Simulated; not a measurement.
## MoSi2N4/MoSi2N4 (MoSi2N4 type multilayer): the gap up the ladder of methods

Wanted: a ladder of band gaps for MoSi2N4/MoSi2N4 (MoSi2N4 type multilayer), cheapest first.

Method: density functionals, hybrids and G0W0, plane waves, PAW.

**1. Set-up**

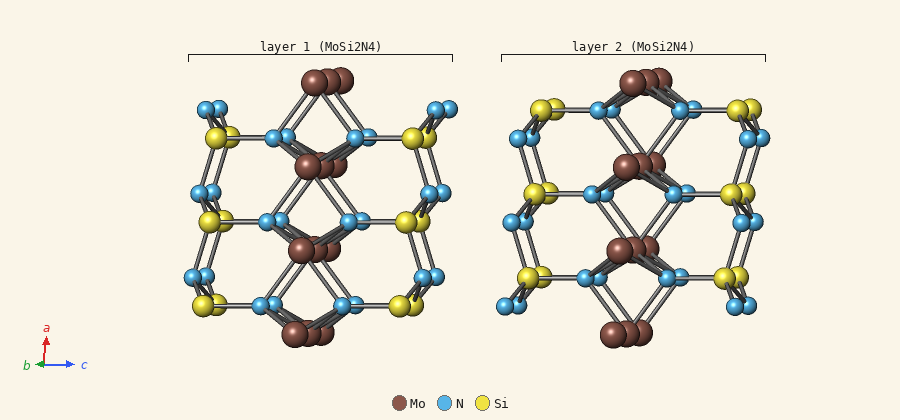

The starting structure, seen from the side, with the c axis across the page (molybdenum brown, nitrogen blue, silicon yellow). 3×2×1 cells are drawn. Bonds to atoms that aren't drawn are left out. Some periodic images of atoms are drawn too.

The cell holds 14 atoms: 2 Mo, 8 N and 4 Si. Cell: a = 2.879 Å, b = 2.879 Å, c = 56.400 Å, α = 90.0°, β = 90.0°, γ = 120.0°. It derives from Mo1N4Si2. Regions: layer 1 (MoSi2N4), 7 atoms (1 Mo, 4 N and 2 Si); layer 2 (MoSi2N4), 7 atoms (1 Mo, 4 N and 2 Si). Vacuum lies along c.

Structure file:

```xyz
14
Lattice="2.8792 0.0000 0.0000 -1.4396 2.4935 0.0000 0.0000 0.0000 56.4000" Properties=species:S:1:pos:R:3
Mo    0.0000    0.0000   23.3918
N     0.0000    1.6623   24.6243
N     0.0000    1.6623   22.1583
Si    0.0000    1.6623   26.3578
Si    0.0000    1.6623   20.4231
N     1.4396    0.8312   26.8584
N     1.4396    0.8312   19.9120
Mo    0.0000    0.0000   33.0082
N     1.4396    0.8312   34.2417
N     1.4396    0.8312   31.7757
Si    1.4396    0.8312   35.9769
Si    1.4396    0.8312   30.0422
N     0.0000    1.6623   36.4880
N     0.0000    1.6623   29.5416
```

The structure was relaxed with PBEsol-D3(BJ). At the settings of the band run the largest force is still 0.09 eV/Å. The runs that relaxed it are not among those shown. The Coulomb interaction is cut off across the vacuum.

**2. PBEsol on the 9×9×1 mesh**

Levels along a band path, at the cheap level, show where the edges lie and whether the meshes to come will hold them.

This step: DFT, PBEsol, plane waves, PAW; PAW set soft_1.

Input file input.yaml:

```yaml
crystal:
  lattice:
    - [2.8792076796, 0.0, 0.0]
    - [-1.4396038398, 2.4934669933, 0.0]
    - [0.0, 0.0, 56.4]
  atoms:
    - { symbol: Mo, position: [0.0, 0.0, 0.4147479576] }
    - { symbol: "N", position: [0.3333333333, 0.6666666667, 0.4366006737] }
    - { symbol: "N", position: [0.3333333333, 0.6666666667, 0.3928771717] }
    - { symbol: Si, position: [0.3333333333, 0.6666666667, 0.4673375125] }
    - { symbol: Si, position: [0.3333333333, 0.6666666667, 0.362112099] }
    - { symbol: "N", position: [0.6666666667, 0.3333333333, 0.476213252] }
    - { symbol: "N", position: [0.6666666667, 0.3333333333, 0.353048852] }
    - { symbol: Mo, position: [0.0, 0.0, 0.5852520424] }
    - { symbol: "N", position: [0.6666666667, 0.3333333333, 0.6071228283] }
    - { symbol: "N", position: [0.6666666667, 0.3333333333, 0.5633993263] }
    - { symbol: Si, position: [0.6666666667, 0.3333333333, 0.637887901] }
    - { symbol: Si, position: [0.6666666667, 0.3333333333, 0.5326624875] }
    - { symbol: "N", position: [0.3333333333, 0.6666666667, 0.646951148] }
    - { symbol: "N", position: [0.3333333333, 0.6666666667, 0.523786748] }
  periodic: [true, true, false]
kpoints:
  mp_grid: { grid: [9, 9, 1] }
  band_path:
    path:
      - [0, 0, 0]
      - [0.5, 0, 0]
      - [0.3333333333333, 0.3333333333333, 0]
      - [0, 0, 0]
    npoints: 10
hamiltonian:
  xc: pbesol
  pseudopotentials: { kind: paw, paw: { folder: soft_1 }, xc_functional: pbe }
scf:
  occupations: { method: fermi_dirac, width: 0.02 }
  n_extra_bands: 8
output:
  eigenvalues: true
  forces: true
  stress: true
  write_density: true
  write_potential: true
  elf: true
  volumetric_format: npy
```

The run is started by

```
dft run input.yaml --threads 2 --pin off --max-ram 92160MiB --backend cuda --events-out ev --progress --plain --runs-dir out --devices 1 --max-vram 13GiB
```

Numbers of over 12 decimals in the logs are rounded to 6 here.

What it wrote:

```text
scf.n_extra_bands = 8 over 42 filled bands (N_el = 84.0): the run solves 50 bands
GPUs: using 1 of 1 available (devices: 1).
Engine: dft, x86_64-unknown-linux-gnu
Pseudopotentials: kind: paw
Pseudopotential: Mo, paw, valence charge 14, recommended cutoff 420 eV (normal), soft_1/Mo.paw
Pseudopotential: N, paw, valence charge 5, recommended cutoff 420 eV (normal), soft_1/N.paw
Pseudopotential: Si, paw, valence charge 4, recommended cutoff 420 eV (normal), soft_1/Si.paw
Functional definition: PBEsol
  exchange = pbesol_x
  correlation = pbesol_c
device memory: the entry about to start is reckoned to put 4.1 GiB on a device that reports 42.4 GiB free (of which the cap on the GPU budget leaves the run 13.0 GiB)
GPU FFT provider: cuFFT
GPU libraries: cuBLAS 13.8.2, cuFFT 12.4.0, cuSOLVER 12.3.4
Crystal: 14 atoms, lattice volume = 404.907 Å³
Basis set: ecut = 420 eV, 7917 PW (Γ), exchange–correlation on 40×40×768 points (8 copies of the dense FFT grid, shifted against one another)
Bands: 50, of which v1, the nominal top of the filled ones, is band 42 counted from 1 (41 counted from 0)
Symmetry: 12 space group operations
Space group: P-3m1 (ITA 164), of the structure as read, at distance tolerance 7.4e-5 Å
k-points: 12 of 81
Non-local potential: Mo, projectors of the file, l = 0: 3, l = 1: 2, l = 2: 2, l = 3: 1
Non-local potential: N, projectors of the file, l = 0: 2, l = 1: 2, l = 2: 1
Non-local potential: Si, projectors of the file, l = 0: 2, l = 1: 2, l = 2: 1
PAW form: soft (Blöchl's): semilocal exchange-correlation on the pseudo side does not see the compensation charge
PAW frozen core: Mo, regenerated for the run's functional, and the local potential with it (the file was generated under x = pbe(κ = 0.804, μ = 0.219515), c = pbe(β = 0.066725))
PAW frozen core: N, regenerated for the run's functional, and the local potential with it (the file was generated under x = pbe(κ = 0.804, μ = 0.219515), c = pbe(β = 0.066725))
PAW frozen core: Si, regenerated for the run's functional, and the local potential with it (the file was generated under x = pbe(κ = 0.804, μ = 0.219515), c = pbe(β = 0.066725))
PAW one-centre angular grid: Mo, 590 points (default); XC on 64 Gauss nodes
PAW one-centre angular grid: N, 110 points (default); XC on 64 Gauss nodes
PAW one-centre angular grid: Si, 110 points (default); XC on 64 Gauss nodes
Initial density: superposition of atomic densities (neutral atoms: chi_scale 0, normalization atom)
Initial wavefunctions: pseudopotential atomic-orbital guess
GPU buffer pool allocated for 153600 grid points (all kernels)
GPU transforms: local potential and band sums: pruned to the plane-wave sphere, on 20×20×384
Functional: x = pbesol(κ = 0.804, μ = 0.123457), c = pbesol(β = 0.046)
SCF iter   1: F=—  HF=-15342.235583 eV  |F-HF|=—  |Δ(HF+E_count)|=         —  Δρ=1.19e-1  dr2=6.72e1  ethr=3.10e-3  ⟨swp⟩=14.7  Hψ=4882  notcnv=0
preconditioner: auto → Resta (q_TF=auto, 2.099 Å⁻¹)  ε∞=2.4  [insulator: Δε(μ)=1.997 eV  Ē_g=13.030 eV  σ=0.020 eV  W_gap=1.00  n_scr=36 (ndim 8)  ℏωp=15.2 eV  f_vac=0.643  D(μ)=0.00/eV (n_scr^D=0)  ε∞_Penn≈2.4  vacuum switching on, ρ_ref=1.2e-2 e/Å³]
SCF iter   2: F=—  HF=-15327.437195 eV  |F-HF|=—  |Δ(HF+E_count)|=    1.48e1  Δρ=6.35e-2  dr2=2.30e1  ethr=3.10e-3  ⟨swp⟩=6.6  Hψ=2414  notcnv=0  defer=24
SCF iter   3: F=—  HF=-15324.277220 eV  |F-HF|=—  |Δ(HF+E_count)|=    3.16e0  Δρ=2.41e-2  dr2=2.16e0  ethr=3.10e-3  ⟨swp⟩=5.0  Hψ=1726  notcnv=0  defer=27
SCF iter   4: F=—  HF=-15323.848931 eV  |F-HF|=—  |Δ(HF+E_count)|=   4.28e-1  Δρ=1.01e-2  dr2=2.34e-1  ethr=2.57e-3  ⟨swp⟩=3.1  Hψ=927  notcnv=0  defer=29
SCF iter   5: F=—  HF=-15323.857513 eV  |F-HF|=—  |Δ(HF+E_count)|=   8.58e-3  Δρ=3.57e-3  dr2=7.54e-2  ethr=2.79e-4  ⟨swp⟩=3.5  Hψ=1411  notcnv=0  defer=29
SCF iter   6: F=—  HF=-15323.846300 eV  |F-HF|=—  |Δ(HF+E_count)|=   1.12e-2  Δρ=1.27e-3  dr2=1.34e-2  ethr=8.98e-5  ⟨swp⟩=4.5  Hψ=1243  notcnv=0  defer=29
SCF iter   7: F=—  HF=-15323.846474 eV  |F-HF|=—  |Δ(HF+E_count)|=   1.74e-4  Δρ=8.91e-4  dr2=1.03e-2  ethr=1.60e-5  ⟨swp⟩=4.8  Hψ=1644  notcnv=0  defer=29
SCF iter   8: F=—  HF=-15323.845526 eV  |F-HF|=—  |Δ(HF+E_count)|=   9.48e-4  Δρ=5.40e-4  dr2=2.91e-3  ethr=1.23e-5  ⟨swp⟩=2.0  Hψ=780  notcnv=0  defer=30
SCF iter   9: F=—  HF=-15323.845244 eV  |F-HF|=—  |Δ(HF+E_count)|=   2.82e-4  Δρ=1.05e-4  dr2=8.98e-5  ethr=3.46e-6  ⟨swp⟩=3.2  Hψ=1190  notcnv=0  defer=30
SCF iter  10: F=—  HF=-15323.845412 eV  |F-HF|=—  |Δ(HF+E_count)|=   1.68e-4  Δρ=3.73e-5  dr2=7.25e-6  ethr=1.07e-7  ⟨swp⟩=3.2  Hψ=1402  notcnv=0  defer=30
SCF iter  11: F=—  HF=-15323.845411 eV  |F-HF|=—  |Δ(HF+E_count)|=   1.02e-6  Δρ=1.06e-5  dr2=2.98e-7  ethr=8.63e-9  ⟨swp⟩=3.5  Hψ=1327  notcnv=0  defer=30
SCF iter  12: F=—  HF=-15323.845411 eV  |F-HF|=—  |Δ(HF+E_count)|=   4.98e-8  Δρ=4.97e-6  dr2=1.18e-7  ethr=1.19e-10  ⟨swp⟩=32.8  Hψ=8850  notcnv=0
SCF iter  13: F=-15323.845411 eV  HF=-15323.845411 eV  |F-HF|=9.31e-9  |Δ(HF+E_count)|=  2.46e-10  Δρ=1.66e-6  dr2=1.46e-8  ethr=1.19e-10  ⟨swp⟩=15.2  Hψ=7103  notcnv=0
SCF 1 converged in 13 iterations: F = -15323.845411 eV  dr2 = 1.46e-8
[...]
device memory: the entry about to start is reckoned to put 2.9 GiB on a device that reports 43.2 GiB free (of which the cap on the GPU budget leaves the run 13.0 GiB)
NSCF: frozen V_eff on 31 k-points
WARN: The output density's exchange-correlation potential varies sharply where the density is thin. Do not read a vacuum level from v_tot or v_xc, or from such a field of the output density. On a cell that repeats whose density bears no net charge and no dipole along the vacuum's axis use v_es (v_loc + v_h of the components); under efield.dipole_correction with no amplitude use v_es + v_field, which holds any externa [...]
SCF converged after 13 iterations
Free energy (F): -15323.845411 eV
Harris-Foulkes:  -15323.845411 eV  (|F-HF|=9.31e-9)
Internal energy: -15323.845411 eV  (E = F + TS)
E sigma→0 (E₀):  -15323.845411 eV
Fermi energy:    -4.495688 eV
--- Per-component energies (eV) ---
  E_band       = -1638.547848
  E_kinetic    = 2076.996159
  E_local      = -714184.207036  (includes V_loc(G=0)·N_el)
  E_nonlocal   = 663.064048
  E_hartree    = 355770.658292
  E_xc         = -1056.811359
  E_vxc        = -1244.743878  (∫ρ·V_xc dr)
  E_paw        = -9286.340071  (= ΣΔE_a)
  E_vpaw       = -490.960898  (= ΣTr[D̂ρ^β])
  E_aug_tail   = 0.006970  (compensation charges beyond the density's cutoff)
  E_ewald      = 350692.017953
  E_core_change = 0.769633  (= ΣΔE_core)
  E_smearing   = -0.000000  (= −TS)
  E_closure    = -0.000000  (closes the sum)
  Σ components = -15323.845411   (vs F -15323.845411, Δ=0.00e0)
--- Forces (eV/Å), atoms counted from 1 ---
  atom   1  Mo    -0.00000000    -0.00000000    -0.03270740
  atom   2  N     -0.00000000    -0.00000000     0.00678013
  atom   3  N      0.00000000    -0.00000000    -0.02240145
  atom   4  Si    -0.00000000    -0.00000000     0.00217252
  atom   5  Si     0.00000000    -0.00000000    -0.08977726
  atom   6  N      0.00000000     0.00000000     0.00458110
  atom   7  N      0.00000000     0.00000000    -0.03790289
  atom   8  Mo    -0.00000000     0.00000000     0.03270740
  atom   9  N      0.00000000     0.00000000     0.02240145
  atom  10  N     -0.00000000     0.00000000    -0.00678013
  atom  11  Si     0.00000000     0.00000000     0.08977726
  atom  12  Si     0.00000000     0.00000000    -0.00217252
  atom  13  N     -0.00000000    -0.00000000     0.03790289
  atom  14  N     -0.00000000    -0.00000000    -0.00458110
  max |Σ_I F_I| component: 1.85e-17 eV/Å
--- 2D stress c σ (N/m, compression-positive) ---
        7.361707       0.000000       0.000000
        0.000000       7.361707       0.000000
        0.000000       0.000000       0.000000
  P = ½ c Tr σ = 7.3617 N/m
--- Band table (eV; the first three rows and the last of 12) ---
  k-point 0: bands = [... 38 lower, -8.0099, -7.3560, -5.4429, -5.3201, -2.5563, -2.5563, -2.5551, -2.5551, ... 4 higher]
  k-point 1: bands = [... 38 lower, -7.6917, -7.3252, -5.6940, -5.6415, -2.7530, -2.6720, -2.6004, -2.6000, ... 4 higher]
  k-point 2: bands = [... 38 lower, -7.8482, -7.4478, -6.4365, -6.4153, -2.6822, -2.6594, -2.6574, -2.5769, ... 4 higher]
  k-point 11: bands = [... 38 lower, -7.7392, -7.7392, -5.7866, -5.7866, -3.6435, -3.6435, -1.2086, -1.2086, ... 4 higher]
```

Wall time 11 s (1 × NVIDIA H100 80GB HBM3 (shared by 6 runs) with 2 threads of AMD EPYC 7R13 (Zen 3), shared host); peak memory 1.1 GiB; 11 s of CPU time.

This step gave:

| Quantity | Value |
| --- | --- |
| filled bands | 42 |
| gap | 1.677 eV |
| valence top at | Γ |
| conduction bottom at | K |
| least direct gap | 2.143 eV |
| cell height | 56.40 Å |
| thickness between outer atoms | 16.58 Å |
| ionisation potential (top face) | 5.320 eV |
| electron affinity (top face) | 3.643 eV |

The gap is indirect, with the least direct gap 0.47 eV higher.

**3. PBEsol+SOC on the 9×9×1 mesh**

The many-body steps leave out spin-orbit coupling, so its effect is taken from a two-component run, with twice the bands.

This step: DFT, PBEsol with spin-orbit coupling, plane waves, PAW; PAW set soft_1.

Changes to input.yaml since step 2:

```diff
@@ -24,14 +24,13 @@
   band_path:
-    path:
-      - [0, 0, 0]
-      - [0.5, 0, 0]
-      - [0.3333333333333, 0.3333333333333, 0]
-      - [0, 0, 0]
-    npoints: 10
+    path: [[0.0, 0.0, 0.0], [0.5, 0.0, 0.0], [0.3333333333, 0.3333333333, 0.0]]
+    npoints: 1
 hamiltonian:
   xc: pbesol
-  pseudopotentials: { kind: paw, paw: { folder: soft_1 }, xc_functional: pbe }
+  pseudopotentials: { kind: paw_fr, paw: { folder: soft_1 }, xc_functional: pbe }
 scf:
-  occupations: { method: fermi_dirac, width: 0.02 }
-  n_extra_bands: 8
+  occupations: { method: fixed }
+  n_extra_bands: 16
+magnetization:
+  noncollinear: true
+  spin_orbit: true
 output:
@@ -40,5 +39 @@
   stress: true
-  write_density: true
-  write_potential: true
-  elf: true
-  volumetric_format: npy
```

What it wrote:

```text
[...]
GPUs: using 1 of 1 available (devices: 1).
[...]
non-collinear run that drives no moment, with spin-orbit: no starting moment large enough to seed its density (crystal.atoms[].spin), no starting occupations that ask for one, no magnetisation constraint and no magnetic field, so the semilocal B_xc is pinned to zero
[...]
GPU FFT provider: cuFFT
GPU libraries: cuBLAS 13.8.2, cuFFT 12.4.0, cuSOLVER 12.3.4
Crystal: 14 atoms, lattice volume = 404.907 Å³
Basis set: ecut = 420 eV, 7917 PW (Γ), exchange–correlation on 40×40×768 points (8 copies of the dense FFT grid, shifted against one another)
Bands: 100, of which v1, the nominal top of the filled ones, is band 84 counted from 1 (83 counted from 0)
Symmetry: 12 space group operations + 12 with time reversal
[...]
k-points: 12 of 81
[...]
atom  10  N     -0.00000000     0.00000000    -0.00680008
  atom  11  Si    -0.00000000     0.00000000     0.08948073
  atom  12  Si     0.00000000     0.00000000    -0.00187762
  atom  13  N      0.00000000    -0.00000000     0.03782675
  atom  14  N     -0.00000000    -0.00000000    -0.00457565
  max |Σ_I F_I| component: 4.63e-17 eV/Å
--- 2D stress c σ (N/m, compression-positive) ---
        7.350791       0.000000       0.000000
        0.000000       7.350791       0.000000
        0.000000       0.000000       0.000000
  P = ½ c Tr σ = 7.3508 N/m
--- Band table (eV; the first three rows and the last of 12) ---
  k-point 0: bands = [... 80 lower, -5.4427, -5.4427, -5.3201, -5.3201, -2.6052, -2.6052, -2.6041, -2.6041, ... 12 higher]
  k-point 1: bands = [... 80 lower, -5.6936, -5.6936, -5.6412, -5.6412, -2.7674, -2.7674, -2.6959, -2.6959, ... 12 higher]
  k-point 2: bands = [... 80 lower, -6.4355, -6.4355, -6.4144, -6.4144, -2.7166, -2.7166, -2.6787, -2.6787, ... 12 higher]
  k-point 11: bands = [... 80 lower, -5.8502, -5.8502, -5.7216, -5.7216, -3.6459, -3.6459, -3.6432, -3.6432, ... 12 higher]
[key lines of the parts left out:]
SCF converged after 12 iterations
Magnetization: |M| = 0.0000 μB,  M = (+0.0000, +0.0000, +0.0000) μB
Free energy (F): -15326.148115 eV
Fermi energy:    -5.320058 eV
```

Wall time 14 s (1 × NVIDIA H100 80GB HBM3 (shared by 6 runs) with 2 threads); peak memory 1.1 GiB; 14 s of CPU time.

This step gave:

| Property | Result |
| --- | --- |
| gap | 1.674 eV |
| valence top at | Γ |
| conduction bottom at | K |
| least direct gap | 2.076 eV |
| cell height | 56.40 Å |
| thickness between outer atoms | 16.58 Å |
| ionisation potential (top face) | 5.320 eV |
| electron affinity (top face) | 3.646 eV |

The gap is that of PBEsol.

(Continued in part 2 of 2.)

[Paths, hosts, dates, memory and timing lines, banners, echoed tables and standing remarks are left out of the program output.]

[Logs are printed without paths, hosts, clocks, repeated set-up lines and the standing remarks that a program may print on its own settings, such as how far it seeks lower states.]

[Runs of the session that timed out or met a known fault of the program may be left out.]

[Cells called generated may have been cut or substituted from an entry of the Crystallography Open Database or the Materials Project.]

[Hosts, paths, dates, database ids (printed as entryN), source tags and the programs' standing remarks are cut or masked in the printed files.]
